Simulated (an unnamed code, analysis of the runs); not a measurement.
# Scatterers in a linear Te chain, part 4 of 5

Wanted: T(E), conductance and thermopower of the chain with each of a few defects.

unnamed code; DFT PBE, plane waves, PAW; relaxation of a chain's period (the session's first sound run).

So far, transmission at the energy nearest the Fermi level, one spin: step 5 (transmission, 12 atoms, defect one Te replaced by Sr) 0.479. Also conductance of the lead as this run defines it (G₀): step 3 (the perfect wire) 3.00.

## Step 7: Relaxing the junction, 14 atoms, defect HH set into the chain

This step: DFT PBE, plane waves, PAW; relaxation of a junction in a chain, ends held (unnamed code).

System of this step: linear Te chain, HH set into the chain. The cell holds 14 atoms: 12 Te and 2 H. Cell: a = 7.500 Å, b = 7.500 Å, c = 34.524 Å, α = 90.0°, β = 90.0°, γ = 90.0°. Regions: held atoms, 7 atoms (7 Te); free atoms, 7 atoms (5 Te and 2 H). Vacuum lies along a and b. The structure's axis is c.

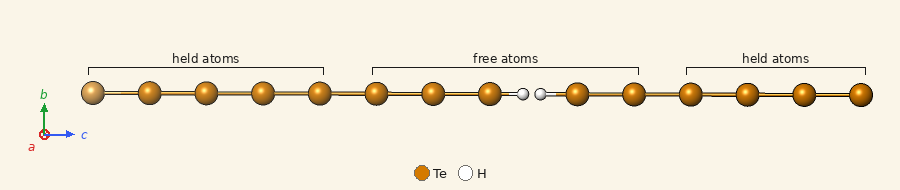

The cell of this step (tellurium orange, hydrogen white). Some periodic images of atoms are drawn too.

7 atoms at the defect are free to relax, while 7 stay where the perfect chain has them, so that the ends still repeat as a lead.

The input, input.yaml:

```yaml
crystal:
  lattice:
    - [7.5, 0.0, 0.0]
    - [0.0, 7.5, 0.0]
    - [0.0, 0.0, 34.5244853885]
  atoms:
    - { symbol: Te, position: [0.5, 0.5, 0.0] }
    - { symbol: Te, position: [0.5, 0.5, 0.079726714] }
    - { symbol: Te, position: [0.5, 0.5, 0.159453429] }
    - { symbol: Te, position: [0.5, 0.5, 0.239180143] }
    - { symbol: Te, position: [0.5, 0.5, 0.318906857] }
    - { symbol: Te, position: [0.5, 0.5, 0.398633571] }
    - { symbol: Te, position: [0.5, 0.5, 0.478360286] }
    - { symbol: Te, position: [0.5, 0.5, 0.601366429] }
    - { symbol: Te, position: [0.5, 0.5, 0.681093143] }
    - { symbol: Te, position: [0.5, 0.5, 0.760819857] }
    - { symbol: Te, position: [0.5, 0.5, 0.840546571] }
    - { symbol: Te, position: [0.5, 0.5, 0.920273286] }
    - { symbol: H, position: [0.5, 0.5, 0.524863513] }
    - { symbol: H, position: [0.5, 0.5, 0.549483721] }
kpoints:
  mp_grid: { grid: [1, 1, 2] }
scf:
  occupations: { method: fermi_dirac, width: 0.05 }
hamiltonian:
  xc: pbe
relax:
  constraints: [{ sites: [0, 1, 2, 3, 9, 10, 11] }]
  f_tol: 0.03
  max_steps: 40
```

Launch:

```bash
> dft run input.yaml --threads 4 --pin off --max-ram 8192MiB --backend cpu --events-out ev --progress --plain --runs-dir out
```

Numbers of over 12 decimals in the logs are rounded to 6 here.

What it wrote:

```text
[...]
Crystal: 14 atoms, lattice volume = 1942.002 Å³
Basis set: ecut = 420 eV, 37963 PW (Γ), exchange–correlation on 108×108×480 points (8 copies of the dense FFT grid, shifted against one another)
Bands: 117, of which v1, the nominal top of the filled ones, is band 97 counted from 1 (96 counted from 0)
Symmetry: 8 space group operations
[...]
k-points: 2
[...]
SCF iter   1: F=—  HF=-83781.313422 eV  |F-HF|=—  |Δ(HF+E_count)|=         —  Δρ=3.73e-3  dr2=5.50e0  ethr=1.77e-3  ⟨swp⟩=6.5  Hψ=894  notcnv=0
[...]
SCF iter   8: F=-83781.198869 eV  HF=-83781.198873 eV  |F-HF|=4.21e-6  |Δ(HF+E_count)|=   1.02e-6  Δρ=8.33e-6  dr2=4.74e-6  ethr=1.16e-8  ⟨swp⟩=5.0  Hψ=712  notcnv=0
SCF 1 converged in 8 iterations: F = -83781.198869 eV  dr2 = 4.74e-6
[...]
relax step   1: F+E_penalty+E_count = -83781.19886874 eV  Δ(F+E_penalty+E_count) = +0.000e0 eV  max|allowed force component| = 3.861e0 eV/Å  Δτ_max = 0.0000 Å  (8 SCF iters, dr2 threshold 2.25e-5 eV, accepted)
[...]
SCF iter   6: F=-83781.798602 eV  HF=-83781.798623 eV  |F-HF|=2.13e-5  |Δ(HF+E_count)|=   2.13e-5  Δρ=1.52e-5  dr2=2.57e-5  ethr=5.15e-8  ⟨swp⟩=4.0  Hψ=802  notcnv=0
SCF 2 converged in 6 iterations: F = -83781.798602 eV  dr2 = 2.57e-5
relax step   2: F+E_penalty+E_count = -83781.79860174 eV  Δ(F+E_penalty+E_count) = -5.997e-1 eV  max|allowed force component| = 1.205e0 eV/Å  Δτ_max = 0.1942 Å  (6 SCF iters, dr2 threshold 1.00e-4 eV, accepted)
SCF iter   1: F=—  HF=-83781.894698 eV  |F-HF|=—  |Δ(HF+E_count)|=         —  Δρ=1.19e-3  dr2=1.15e-1  ethr=1.21e-3  ⟨swp⟩=4.0  Hψ=452  notcnv=0  defer=6
[...]
SCF iter   6: F=-83781.888120 eV  HF=-83781.888127 eV  |F-HF|=6.79e-6  |Δ(HF+E_count)|=   1.12e-5  Δρ=1.16e-5  dr2=8.66e-6  ethr=4.68e-8  ⟨swp⟩=3.0  Hψ=775  notcnv=0
SCF 3 converged in 6 iterations: F = -83781.888120 eV  dr2 = 8.66e-6
[...]
relax step   3: F+E_penalty+E_count = -83781.88811988 eV  Δ(F+E_penalty+E_count) = -8.952e-2 eV  max|allowed force component| = 1.038e0 eV/Å  Δτ_max = 0.0847 Å  (6 SCF iters, dr2 threshold 9.08e-5 eV, accepted)
[...]
relax step   4: F+E_penalty+E_count = -83781.97226620 eV  Δ(F+E_penalty+E_count) = -8.415e-2 eV  max|allowed force component| = 4.838e-1 eV/Å  Δτ_max = 0.1073 Å  (6 SCF iters, dr2 threshold 1.00e-4 eV, accepted)
[...]
relax step   5: F+E_penalty+E_count = -83781.97906535 eV  Δ(F+E_penalty+E_count) = -6.799e-3 eV  max|allowed force component| = 2.148e-1 eV/Å  Δτ_max = 0.0257 Å  (5 SCF iters, dr2 threshold 5.09e-5 eV, accepted)
[...]
relax step   6: F+E_penalty+E_count = -83781.98164340 eV  Δ(F+E_penalty+E_count) = -2.578e-3 eV  max|allowed force component| = 6.811e-2 eV/Å  Δτ_max = 0.0246 Å  (6 SCF iters, dr2 threshold 9.09e-6 eV, accepted)
SCF iter   1: F=—  HF=-83781.982690 eV  |F-HF|=—  |Δ(HF+E_count)|=         —  Δρ=1.60e-4  dr2=3.67e-3  ethr=3.75e-5  ⟨swp⟩=2.0  Hψ=365  notcnv=0  defer=11
[...]
SCF iter   7: F=-83781.982175 eV  HF=-83781.982175 eV  |F-HF|=8.61e-9  |Δ(HF+E_count)|=   3.59e-8  Δρ=8.00e-7  dr2=1.68e-8  ethr=5.15e-11  ⟨swp⟩=5.0  Hψ=749  notcnv=0
SCF 7 converged in 7 iterations: F = -83781.982175 eV  dr2 = 1.68e-8
relax step   7: F+E_penalty+E_count = -83781.98217486 eV  Δ(F+E_penalty+E_count) = -5.315e-4 eV  max|allowed force component| = 1.075e-2 eV/Å  Δτ_max = 0.0096 Å  (7 SCF iters, accepted)
SCF converged after 7 iterations
Free energy (F): -83781.982175 eV
[...]
Internal energy: -83781.872749 eV  (E = F + TS)
E sigma→0 (E₀):  -83781.927462 eV
Entropy (-TS):   -0.109426 eV (-7.816 meV/atom)
Fermi energy:    -2.187420 eV
[...]
--- Forces (eV/Å), atoms counted from 1 ---
  atom   1  Te    -0.00000000     0.00000000    -0.35998704
  atom   2  Te    -0.00000000     0.00000000     0.34612580
  atom   3  Te    -0.00000000     0.00000000    -0.86973390
  atom   4  Te    -0.00000000     0.00000000    -0.30595953
  atom   5  Te    -0.00000000     0.00000000     0.00475039
  atom   6  Te     0.00000000     0.00000000     0.00710838
  atom   7  Te    -0.00000000     0.00000000    -0.00700689
  atom   8  Te    -0.00000000     0.00000000    -0.00093708
  atom   9  Te    -0.00000000     0.00000000    -0.01074956
  atom  10  Te    -0.00000000     0.00000000     1.18946083
  atom  11  Te    -0.00000000     0.00000000    -0.70500529
  atom  12  Te    -0.00000000     0.00000000     0.70561228
  atom  13  H     -0.00000000     0.00000000     0.00380210
  atom  14  H      0.00000000     0.00000000     0.00247198
  max |Σ_I F_I| component: 4.75e-5 eV/Å
--- Relaxed structure (7 steps of the walk, 7 accepted, 0 SCFs on fresh bases) ---
  F+E_penalty+E_count = -83781.98217486 eV   max|allowed force component| = 1.075e-2 eV/Å
  atoms:
    - { symbol: Te, position: [0.5, 0.5, 0.0] }
    - { symbol: Te, position: [0.5, 0.5, 0.079726714] }
    - { symbol: Te, position: [0.5, 0.5, 0.159453429] }
    - { symbol: Te, position: [0.5, 0.5, 0.239180] }
    - { symbol: Te, position: [0.5, 0.5, 0.314865] }
    - { symbol: Te, position: [0.5, 0.5, 0.392662] }
    - { symbol: Te, position: [0.5, 0.5, 0.467548] }
    - { symbol: Te, position: [0.5, 0.5, 0.608552] }
    - { symbol: Te, position: [0.5, 0.5, 0.683532] }
    - { symbol: Te, position: [0.5, 0.5, 0.760819857] }
    - { symbol: Te, position: [0.5, 0.5, 0.840546571] }
    - { symbol: Te, position: [0.5, 0.5, 0.920273286] }
    - { symbol: H, position: [0.5, 0.5, 0.526808] }
    - { symbol: H, position: [0.5, 0.5, 0.549313] }
```

The job ended after 24 s (4 threads of Intel Xeon Platinum 8488C (Sapphire Rapids), shared host; peak memory 2.6 GiB; 91 s of CPU time).

Relaxation path:

```
step  energy less that of the first step (eV)  largest force component (eV/Å)
   1                                   0.0000                          3.8613
   2                                  -0.5997                          1.2052
   3                                  -0.6893                          1.0378
   4                                  -0.7734                          0.4838
   5                                  -0.7802                          0.2148
   6                                  -0.7828                          0.0681
   7                                  -0.7833                          0.0107
```

The run keeps the 8 symmetry operations that it works with, so distortions that break them were not tested.

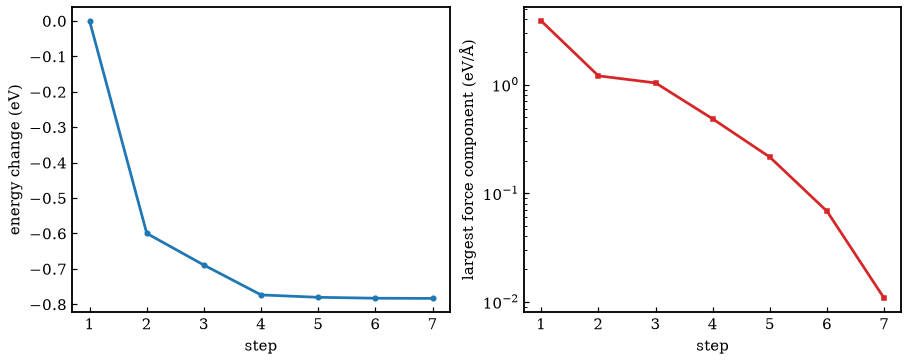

Energy and largest force along the relaxation.

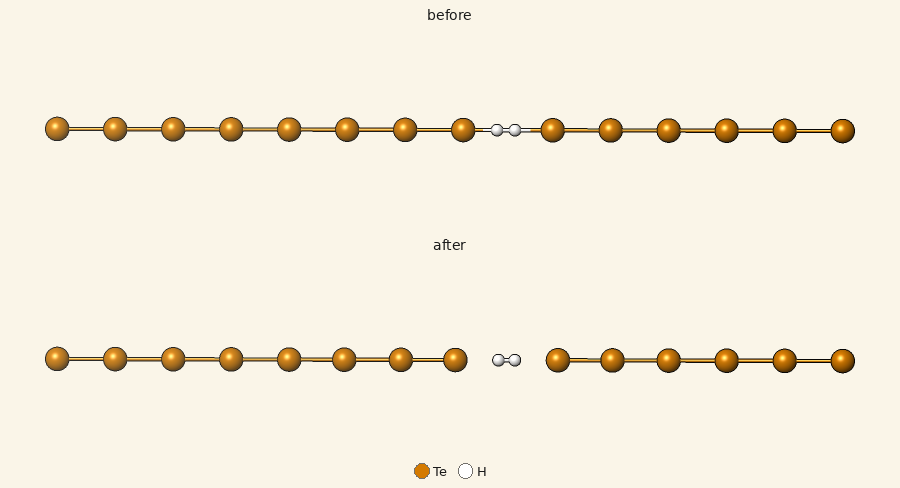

The structure before and after the relaxation, drawn at the same scale.

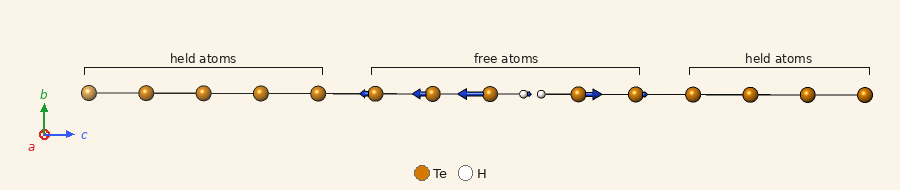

Displacements in the relaxation, exaggerated; the longest in the cell stands for 0.37 Å. Some periodic images of atoms are drawn too.

The atoms that moved most (Å):

```
atom     dx     dy      dz  length
 Te7  0.000  0.000  -0.373   0.373
 Te8  0.000  0.000   0.248   0.248
 Te6  0.000  0.000  -0.206   0.206
 Te5  0.000  0.000  -0.140   0.140
 Te9  0.000  0.000   0.084   0.084
 H13  0.000  0.000   0.067   0.067
 H14  0.000  0.000  -0.006   0.006
```

Numbers from this step:

| Item | Value |
| --- | --- |
| energy at zero smearing | -83781.9275 eV |

The largest force component on a free atom ends at 0.011 eV/Å, under the limit of 0.03. The first H ends nearest to H at 0.78 Å.

## Step 8: The open system, 14 atoms, defect HH set into the chain

This step: DFT PBE, plane waves, PAW; transmission of a junction in a chain (unnamed code).

The transmission is computed for this geometry in the same way.

The input, input.yaml:

```yaml
crystal:
  lattice:
    - [7.5, 0.0, 0.0]
    - [0.0, 7.5, 0.0]
    - [0.0, 0.0, 34.5244853885]
  atoms:
    - { symbol: Te, position: [0.5, 0.5, 0.0] }
    - { symbol: Te, position: [0.5, 0.5, 0.079726714] }
    - { symbol: Te, position: [0.5, 0.5, 0.159453429] }
    - { symbol: Te, position: [0.5, 0.5, 0.239180143] }
    - { symbol: Te, position: [0.5, 0.5, 0.3148652186] }
    - { symbol: Te, position: [0.5, 0.5, 0.3926623813] }
    - { symbol: Te, position: [0.5, 0.5, 0.4675475311] }
    - { symbol: Te, position: [0.5, 0.5, 0.6085519561] }
    - { symbol: Te, position: [0.5, 0.5, 0.6835320801] }
    - { symbol: Te, position: [0.5, 0.5, 0.760819857] }
    - { symbol: Te, position: [0.5, 0.5, 0.840546571] }
    - { symbol: Te, position: [0.5, 0.5, 0.920273286] }
    - { symbol: H, position: [0.5, 0.5, 0.5268079162] }
    - { symbol: H, position: [0.5, 0.5, 0.5493132695] }
kpoints:
  mp_grid: { grid: [1, 1, 4] }
scf:
  occupations: { method: fermi_dirac, width: 0.05 }
hamiltonian:
  xc: pbe
output:
  transmission:
    e_range: [-2, 2]
    de: 0.035
    kmesh: [1, 1]
    reduced_basis: true
    leads: [[11, 0]]
  dos: { projected: true, e_range: [-4, 3] }
  write_potential: true
  write_density: true
  volumetric_format: npy
```

What it wrote:

```text
[...]
Crystal: 14 atoms, lattice volume = 1942.002 Å³
Basis set: ecut = 420 eV, 37963 PW (Γ)
Bands: 117, of which v1, the nominal top of the filled ones, is band 97 counted from 1 (96 counted from 0)
Symmetry: 8 space group operations
[...]
k-points: 3 of 4 (time reversal used)
[...]
SCF iter   1: F=—  HF=-83782.148099 eV  |F-HF|=—  |Δ(HF+E_count)|=         —  Δρ=3.58e-3  dr2=4.31e0  ethr=1.77e-3  ⟨swp⟩=6.0  Hψ=1340  notcnv=0  defer=4
[...]
SCF iter   9: F=-83782.005028 eV  HF=-83782.005028 eV  |F-HF|=3.57e-8  |Δ(HF+E_count)|=   6.41e-8  Δρ=1.19e-6  dr2=5.55e-8  ethr=5.15e-11  ⟨swp⟩=12.3  Hψ=1604  notcnv=0
SCF 1 converged in 9 iterations: F = -83782.005028 eV  dr2 = 5.55e-8
[...]
transmission: 44 of 264 steps passed
transmission: 88 of 264 steps passed
[...]
transmission: 264 of 264 steps passed
[...]
SCF converged after 9 iterations
Free energy (F): -83782.005028 eV
[...]
Internal energy: -83781.920045 eV  (E = F + TS)
E sigma→0 (E₀):  -83781.962536 eV
Entropy (-TS):   -0.084984 eV (-6.070 meV/atom)
Fermi energy:    -2.199747 eV
[...]
--- Band table (eV) ---
  k-point 0: bands = [... 93 lower, -2.8289, -2.8171, -2.4444, -2.4444, -2.0515, -2.0515, -1.7476, -1.7476, ... 16 higher]
  k-point 1: bands = [... 93 lower, -2.8442, -2.5021, -2.4232, -2.4232, -2.0737, -2.0737, -1.7316, -1.7316, ... 16 higher]
  k-point 2: bands = [... 93 lower, -2.8591, -2.4012, -2.4012, -2.1954, -2.0964, -2.0964, -1.7159, -1.7159, ... 16 higher]
--- Transmission ---
  basis      : 497 plane waves across, 44 finite elements along
  points     : 1, standing for a mesh of 1 x 1
[...]
filled         : 40.4 meV over the level at which it is neutral
    channels       : 3.000000e0 a spin
[...]
junction   : crystal 0 to crystal 0, 0.68 to 32.45 Å
    transmission   : 5.684931e-1 a spin
[...]
conductance    : 7.8158e13 S/m² at 300 K (7.8150e13 on every other energy)
[...]
resistance     : 1.0375e-2 Ω µm² beyond half of each lead's own
```

Elapsed: 31 s, on 4 threads; peak memory 2.8 GiB.

Numbers from this step:

* energy at zero smearing: -83781.9625 eV
* transmission at the energy nearest the Fermi level, one spin: 0.5685
* step of the lead's Hamiltonian: 113 meV
* conductance of the junction: 0.5674 G₀

Transmission, one spin against energy, zero at the Fermi level:

| energy (eV) | transmission, one spin |
| --- | --- |
| -2.000 | 0.615 |
| -1.790 | 0.612 |
| -1.615 | 0.603 |
| -1.405 | 0.588 |
| -1.195 | 0.572 |
| -0.985 | 0.557 |
| -0.810 | 0.546 |
| -0.600 | 0.537 |
| -0.390 | 0.536 |
| -0.215 | 0.547 |
| -0.005 | 0.568 |
| 0.030 | 0.569 |
| 0.205 | 0.548 |
| 0.415 | 0.513 |
| 0.590 | 0.520 |
| 0.660 | 0.632 |
| 0.800 | 0.468 |
| 1.010 | 0.474 |
| 1.185 | 0.482 |
| 1.395 | 0.494 |
| 1.605 | 0.509 |
| 1.815 | 0.527 |

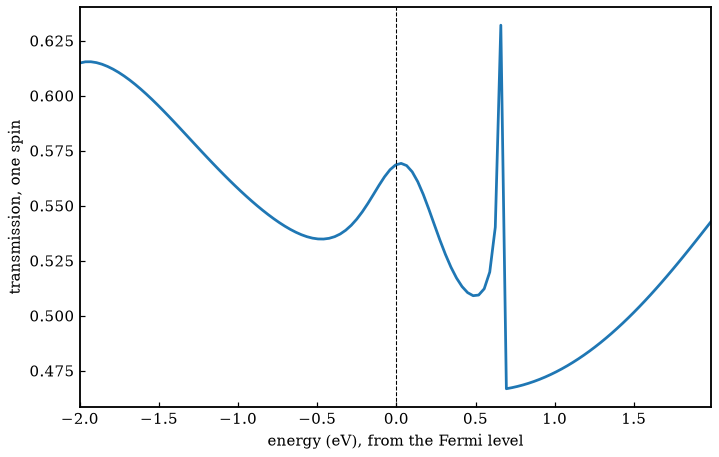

Transmission, one spin against energy.

Table of open channels of the lead, one spin by energy, zero at the Fermi level:

```
energy (eV)  open channels of the lead, one spin
    -2.0000                                    3
    -1.7550                                    3
    -1.5100                                    3
    -1.2650                                    3
    -0.9850                                    3
    -0.7400                                    3
    -0.4950                                    3
    -0.2500                                    3
    -0.0050                                    3
     0.2400                                    3
     0.4850                                    3
     0.7650                                    1
     1.0100                                    1
     1.2550                                    1
     1.5000                                    1
     1.7450                                    1
```

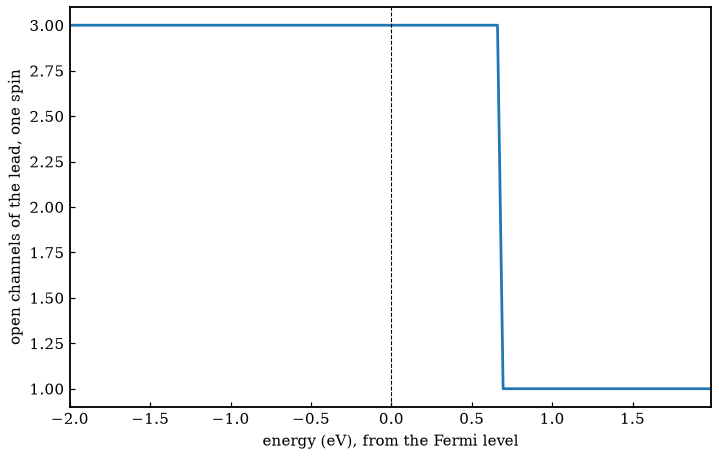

Open channels of the lead, one spin, plotted against energy.

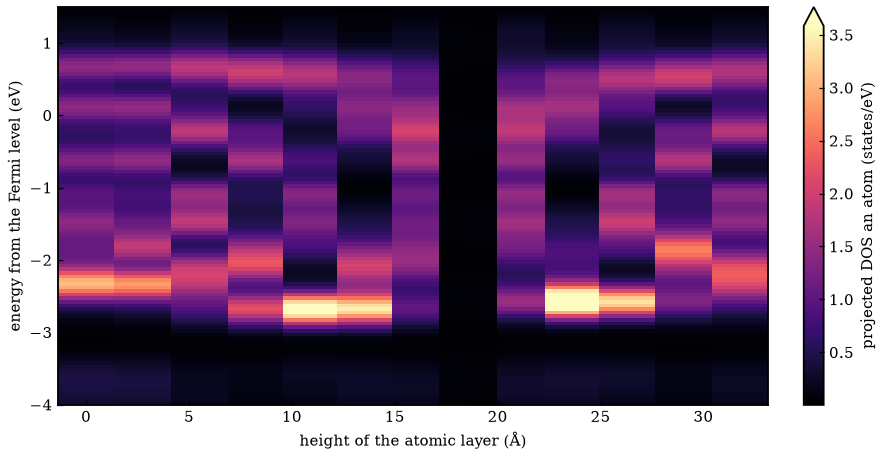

Projected DOS an atom over height of the atomic layer and energy from the Fermi level. Layers: Te Te Te Te Te Te Te H H Te Te Te Te Te (hydrogen named only where alone); broadened by a Gaussian of 0.15 eV, since few k-points sample the long cell.

The conductance is 0.567 G₀, with 3 channels a spin open in the lead. The lead's Hamiltonian steps by 113.0 meV, which the program calls too much for a lead.

## Step 9: Conductance and thermopower from T(E), 14 atoms

This step: Landauer integrals over the computed T(E), interpolated linearly between its energies (analysis of the runs above).

This step gave:

```
conductance at 300 K, interpolated from T(E) : 0.5673 G₀
thermopower at 300 K                         : -0.3397 μV/K
Lorenz number over L0                        : 0.9928
```

T(E) held rigid; rough near sharp steps of T(E). Table of conductance at 300 K by shift of the leads' level:

```csv
shift of the leads' level (eV),conductance at 300 K (G₀)
-1.50,0.595
-1.25,0.576
-1.00,0.558
-0.75,0.543
-0.50,0.535
-0.25,0.544
0.00,0.567
0.25,0.539
0.50,0.511
0.75,0.476
1.00,0.474
1.25,0.486
1.50,0.502
```

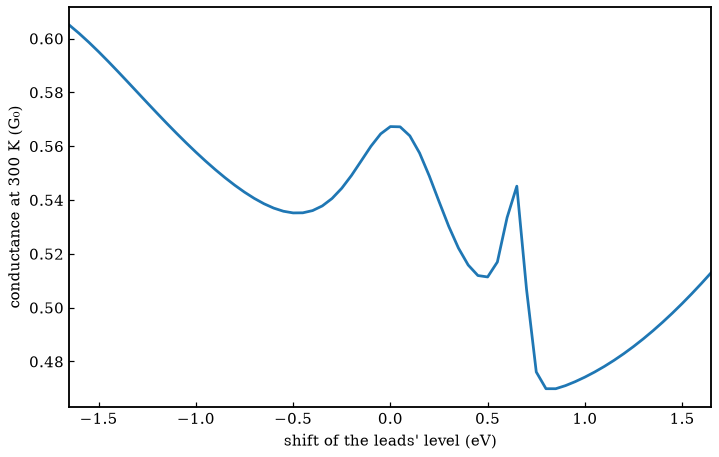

Conductance at 300 K, plotted against shift of the leads' level.

T(E) held rigid; rough near sharp steps of T(E). Table of thermopower at 300 K by shift of the leads' level:

```
shift of the leads' level (eV)  thermopower at 300 K (μV/K)
                         -1.50                        0.880
                         -1.25                        0.978
                         -1.00                        0.892
                         -0.75                        0.658
                         -0.50                       0.0798
                         -0.25                        -1.15
                          0.00                       -0.340
                          0.25                         2.54
                          0.50                       -0.679
                          0.75                         5.00
                          1.00                       -0.554
                          1.25                       -0.829
                          1.50                        -1.06
```

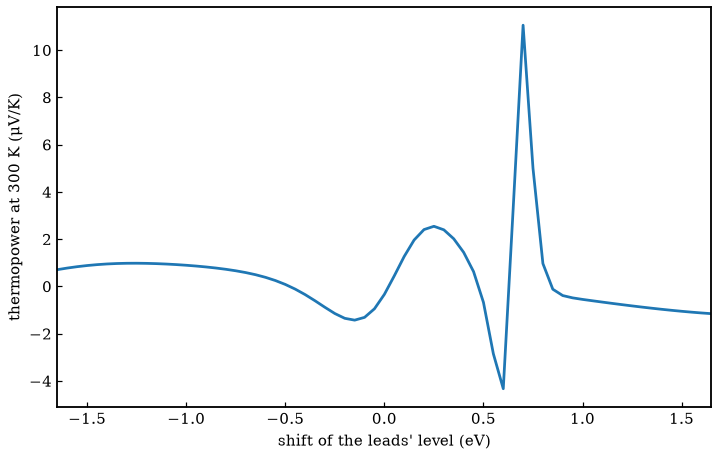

Thermopower at 300 K against shift of the leads' level.

The two levels move by half the bias each and T(E) is held rigid. Table of current from the zero-bias T(E) by bias:

| bias (V) | current from the zero-bias T(E) (μA) |
| --- | --- |
| 0.000 | 0 |
| 0.100 | 4.39 |
| 0.200 | 8.76 |
| 0.300 | 13.1 |
| 0.400 | 17.4 |
| 0.500 | 21.6 |
| 0.600 | 25.8 |
| 0.700 | 29.9 |
| 0.800 | 34.0 |
| 0.900 | 38.1 |
| 1.000 | 42.1 |
| 1.100 | 46.2 |
| 1.200 | 50.3 |
| 1.300 | 54.5 |
| 1.400 | 58.6 |
| 1.500 | 62.6 |
| 1.600 | 66.5 |
| 1.700 | 70.5 |
| 1.800 | 74.4 |
| 1.900 | 78.4 |
| 2.000 | 82.4 |

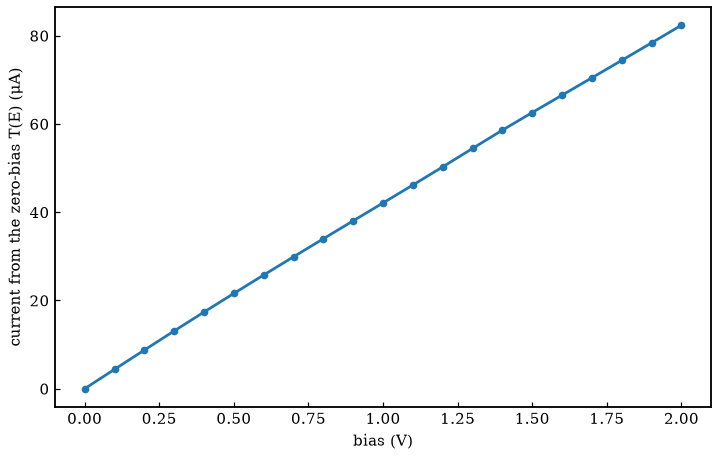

Current from the zero-bias T(E), plotted against bias.

The thermopower is -0.340 μV/K. The Lorenz ratio is 0.99, where the Wiedemann-Franz law gives 1. Moving the level by up to 0.1 eV either way gives -1.3 to 1.3 μV/K.

[end of part 4 of 5]

[Logs are printed without paths, hosts, clocks, repeated set-up lines and the standing remarks that a program may print on its own settings, such as how far it seeks lower states.]

[Hosts, paths, dates, database ids (printed as entryN), source tags and the programs' standing remarks are cut or masked in the printed files.]
